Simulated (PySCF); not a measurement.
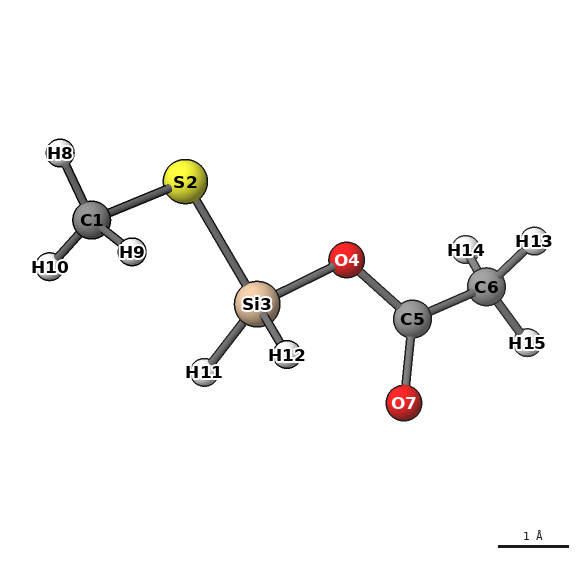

The view is orthographic, and the bar gives the scale. Geometry: a frame of a GFN2-xTB molecular-dynamics simulation, not a minimum.

Give an XYZ file in the frame of the picture: x to the right, y up, z towards the viewer, origin at the mean of the atomic positions.

```xyz
15
C3H8O2SSi
C   -2.94   0.87   1.87
S   -1.60   1.42   0.72
Si  -0.56  -0.34   0.33
O    0.72   0.29  -0.51
C    1.67  -0.56  -0.88
C    2.73  -0.09  -1.80
O    1.55  -1.76  -0.62
H   -3.39   1.83   2.07
H   -2.36   0.41   2.63
H   -3.55   0.20   1.32
H   -1.32  -1.32  -0.40
H   -0.13  -1.07   1.56
H    3.42   0.57  -1.28
H    2.44   0.44  -2.72
H    3.32  -0.89  -2.30
```

Cost: the PBE0/pcSseg-1 NMR shielding run behind this (15 atoms in its input) took 71 s of wall time on one thread (processor not recorded).
